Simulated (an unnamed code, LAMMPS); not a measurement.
# Aqueous Rb+ and HSO4-, 2.2 mol of salt per kg of water at 360 K (82 atoms): cost and accuracy of settings, part 4 of 4

Aim: see how far forces, energy, pressure and gap of aqueous Rb+ and HSO4-, 2.2 mol of salt per kg of water at 360 K (82 atoms) move when the settings change, and what each change costs. A setting counts as converged where the r.m.s. difference of forces stays under 1 % of the r.m.s. force.

unnamed code; Kohn-Sham DFT, PBE+D4, PAW (set soft_2), plane waves.

The cell: 29 O, 1 S, 51 H and 1 Rb. The network of contacts between molecules at the start is that of the classical potential that made the cell. The concentration wasn't checked against solubility and may exceed it. The density was typed from a rule of thumb and may lie off the real one at this temperature. Only the Γ point is sampled in the main run, in a cell whose shortest periodic width is 9 Å.

So far, gap on the k-mesh (eV): step 10 (what the reference run shows) 4.13.

**11. Structure statistics**

Bonds and neighbours are counted at the geometry of the runs.

Density 1.26 g/cm³, 10.16 Å³ an atom.

g(r), total and by pair (bins of 0.2 Å):

| r (Å) | total | H-H | H-O | H-Rb | H-S | O-O | O-Rb |
| --- | --- | --- | --- | --- | --- | --- | --- |
| 0.90 | 2.49 | 0.00 | 5.65 | 0.00 | 0.00 | 0.00 | 0.00 |
| 1.10 | 2.54 | 0.00 | 5.75 | 0.00 | 0.00 | 0.00 | 0.00 |
| 1.30 | 0.00 | 0.00 | 0.00 | 0.00 | 0.00 | 0.00 | 0.00 |
| 1.50 | 0.23 | 0.00 | 0.09 | 0.00 | 0.00 | 0.00 | 0.00 |
| 1.70 | 1.51 | 2.67 | 1.10 | 0.00 | 0.00 | 0.00 | 0.00 |
| 1.90 | 0.58 | 0.49 | 0.90 | 0.00 | 0.00 | 0.00 | 0.00 |
| 2.10 | 0.52 | 0.70 | 0.51 | 0.00 | 1.58 | 0.00 | 0.00 |
| 2.30 | 0.73 | 1.06 | 0.52 | 0.00 | 0.00 | 0.71 | 0.00 |
| 2.50 | 0.61 | 1.21 | 0.22 | 0.00 | 0.00 | 0.37 | 0.00 |
| 2.70 | 0.97 | 0.89 | 0.70 | 0.00 | 3.41 | 1.97 | 3.08 |
| 2.90 | 0.91 | 0.81 | 0.79 | 0.81 | 1.57 | 1.50 | 2.72 |
| 3.10 | 1.19 | 0.88 | 1.25 | 2.82 | 0.67 | 1.74 | 2.38 |
| 3.30 | 1.03 | 0.80 | 1.31 | 1.14 | 1.18 | 0.80 | 0.00 |
| 3.50 | 1.08 | 1.08 | 1.19 | 2.10 | 0.56 | 0.71 | 0.94 |
| 3.70 | 1.28 | 1.22 | 1.33 | 2.40 | 0.00 | 1.20 | 0.80 |
| 3.90 | 1.01 | 1.04 | 1.05 | 0.44 | 0.83 | 0.83 | 0.78 |
| 4.10 | 1.06 | 1.10 | 1.02 | 1.16 | 1.59 | 0.99 | 1.38 |
| 4.30 | 1.04 | 1.09 | 1.01 | 1.40 | 1.79 | 0.86 | 0.00 |
| 4.50 | 0.87 | 0.89 | 0.83 | 1.29 | 0.98 | 0.78 | 1.67 |

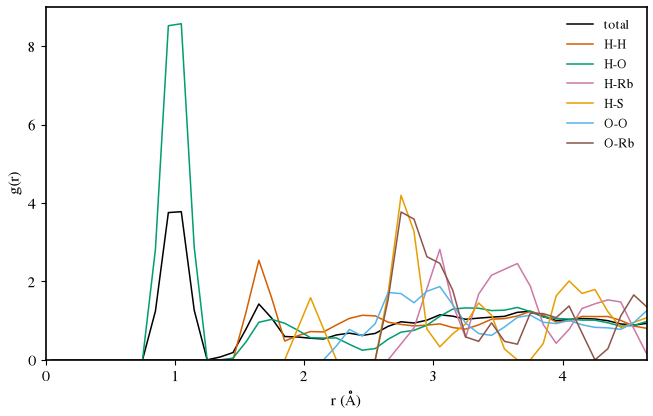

Pair distribution functions, lightly smoothed.

Bonds by pair of elements; cutoffs follow the first minimum of g(r), held within bounds set by covalent radii, and pairs that aren't listed don't count as bonded:

| pair A-B | cutoff (Å) | bonds | mean length (Å) | spread (Å) | shortest (Å) | B about A | A about B |
| --- | --- | --- | --- | --- | --- | --- | --- |
| H-O | 1.21 | 51 | 1 | 0.001 | 1 | 1 | 1.76 |
| O-Rb | 3.35 | 6 | 2.90 | 0.161 | 2.7 | 0.207 | 6 |
| O-S | 1.93 | 4 | 1.45 | 0.039 | 1.42 | 0.138 | 4 |

The cutoff for O-Rb falls short of the minimum of g(r), so counts run low and odd coordinations can be artefacts.

How many atoms have how many bonded neighbours:

| element | mean | 1 | 2 | 3 | 4 | 6 |
| --- | --- | --- | --- | --- | --- | --- |
| H | 1 | 51 | 0 | 0 | 0 | 0 |
| O | 2.10 | 3 | 20 | 6 | 0 | 0 |
| Rb | 6 | 0 | 0 | 0 | 0 | 1 |
| S | 4 | 0 | 0 | 0 | 1 | 0 |

Hydrogen bonds between water molecules (O–O under 3.5 Å, H–O···O angle under 30°):

| hydrogen bonds to other water | molecules |
| --- | --- |
| 0 | 1 |
| 1 | 1 |
| 2 | 4 |
| 3 | 14 |
| 4 | 4 |
| 5 | 1 |

First shells of the ions:

| ion | count | shell | mean number |
| --- | --- | --- | --- |
| Rb | 1 | water O within 3.8 A | 8 |

The 25 water molecules hold 2.88 hydrogen bonds each to other water on average, with a mean O–O distance of 2.87 Å. Ion shells in this frame: Rb 8.0 (water O within 3.8 Å).

A closer look about O3, which bears the longest force: 10 atoms, nearest first, numbered in the order of the input, with positions taken from that point.

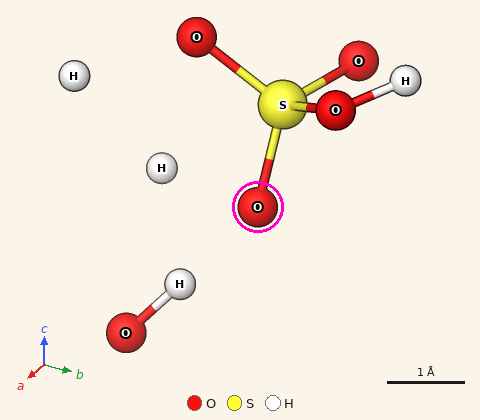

The atoms of the table, within 3.0 Å (arrows a, b, c point along x, y, z); some may hide others; the central atom is ringed.

| atom | x | y | z | distance (Å) | bonds | Löwdin charge (e) | Fx | Fy | Fz (eV/Å) |
| --- | --- | --- | --- | --- | --- | --- | --- | --- | --- |
| O3 | 0.00 | 0.00 | 0.00 | 0.00 | 1 | -0.75 | 1.11 | -0.54 | -2.53 |
| S2 | -0.52 | 0.08 | 1.32 | 1.42 | 4 | 2.56 | -1.50 | 0.12 | 0.06 |
| H30 | 0.45 | -0.91 | -1.20 | 1.57 | 1 | 0.38 | 0.76 | -0.01 | -0.54 |
| H54 | -0.94 | -1.96 | -0.46 | 2.22 | 1 | 0.38 | -1.56 | -0.41 | 0.01 |
| O1 | 0.19 | 1.27 | 1.94 | 2.33 | 2 | -0.65 | 0.80 | 2.27 | 1.43 |
| O5 | -1.91 | 0.45 | 1.36 | 2.39 | 1 | -0.79 | -2.16 | 0.30 | 0.11 |
| O4 | -0.22 | -1.04 | 2.17 | 2.42 | 1 | -0.75 | 1.00 | -1.32 | 1.00 |
| O28 | 0.84 | -1.50 | -1.91 | 2.57 | 2 | -0.67 | 0.43 | 0.31 | -0.43 |
| H6 | -0.55 | 1.91 | 2.19 | 2.96 | 1 | 0.42 | 0.74 | 0.64 | 0.10 |
| H44 | 0.93 | -2.23 | 1.83 | 3.03 | 1 | 0.36 | 0.44 | -0.69 | -0.69 |

The column of bonds counts only the pairs H-O within 1.21 Å, O-Rb within 3.35 Å, O-S within 1.93 Å; other neighbours, such as metal atoms beside each other in a compound, aren't counted, and periodic images can show an atom twice.

**12. Results**

* free energy per atom: -261.5342 eV/atom
* pressure: -0.9667 GPa
* r.m.s. force component: 0.6477 eV/Å
* gap (highest filled to lowest empty level): 4.13 eV
* wall time of the 6 DFT runs: 6.5 min

What this shows: Tightening the reference moves its forces by 0.89 % with a cutoff of 500 eV and 1.1 % with the k-mesh 2×2×2, so it isn't converged in k-sampling. Of the other numerical variants, accuracy = "medium" and basis.ecutwfc = "250 eV" (24 %) lies over 1 %. The change to functional PBE0+D4 moves the forces by 374 meV/Å r.m.s. (58 %). The gap changes by +2.66 eV with PBE0 (besides, the parameters of the dispersion term change with the functional).

The highest filled and lowest empty levels differ by 4.13 eV (at Γ alone); a semilocal functional tends to put such gaps too low. In a disordered cell it changes from sample to sample and from frame to frame. The 25 water molecules hold 2.88 hydrogen bonds each to other water on average, with a mean O–O distance of 2.87 Å.

**Limits.** In the spin-polarised runs the search for a state of lower energy was switched off. The force components of 0.65 eV/Å r.m.s. reflect the temperature of the frame as well as the gap between the generating potential and DFT, above all in bond lengths inside molecules. The pressure of a single frame lacks the kinetic term. Charged cells carry a uniform neutralising background, with no correction for images.

Measured cost of this study's runs, whether or not they are used above (RbH51SO29, 82 atoms), on shared hosts:

| program | run | level | charge | k-mesh | cutoff | hardware | wall time |
| --- | --- | --- | --- | --- | --- | --- | --- |
| unnamed code | SCF and DOS | PBE+D4 | 0 | 1×1×1 | 420 eV | 4 threads of Arm Neoverse N1 | 23 s |
| unnamed code | SCF and DOS | PBE+D4 | 0 | 2×2×2 | 420 eV | 4 threads of Arm Neoverse N1 | 1.8 min |
| unnamed code | SCF and DOS | PBE+D4, spin-polarised | -1 | 1×1×1 | 420 eV | 4 threads of Arm Neoverse N1 | 31 s |
| unnamed code | SCF and DOS | PBE0+D4 | 0 | 1×1×1 | 420 eV | 4 threads of Arm Neoverse N1 | 3.1 min |
| unnamed code | SCF and DOS | PBE+D4 | 0 | 1×1×1 | 500 eV | 4 threads of Arm Neoverse N1 | 26 s |
| unnamed code | SCF and DOS (altered settings) | PBE+D4 | 0 | 1×1×1 | 250 eV | 4 threads of Arm Neoverse N1 | 14 s |

[Hosts, paths, dates, database ids (printed as entryN), source tags and the programs' standing remarks are cut or masked in the printed files.]
